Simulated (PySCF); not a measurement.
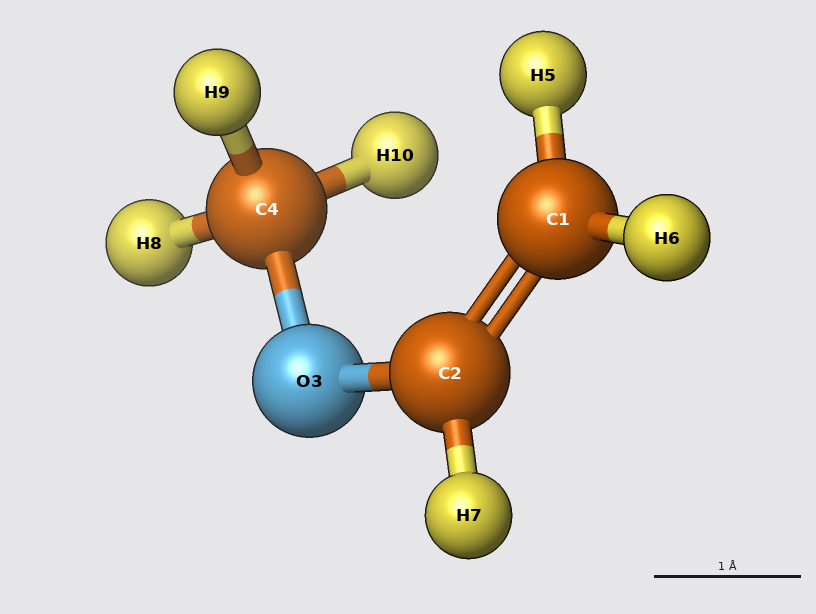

The view is orthographic, and the bar gives the scale. The computed structure is the end point of a PBE0-D3(BJ)/def2-SVP optimisation. No frequency run is at hand to confirm it as a minimum.

Write Cartesian coordinates in Å in the frame of the picture: x to the right, y up, z towards the viewer, origin at the mean of the atomic positions.

```xyz
10
C3H6O
C    1.07   0.21   0.98
C    0.33  -0.84   0.61
O   -0.64  -0.90  -0.32
C   -0.93   0.28  -1.01
H    0.97   1.20   0.53
H    1.81   0.08   1.76
H    0.45  -1.82   1.08
H   -1.74   0.05  -1.72
H   -1.27   1.08  -0.33
H   -0.05   0.65  -1.57
```

Cost: the PBE0-D3(BJ)/def2-SVP geometry optimisation behind this (10 atoms in its input) took 13 s (wall time) on one thread (processor not recorded).
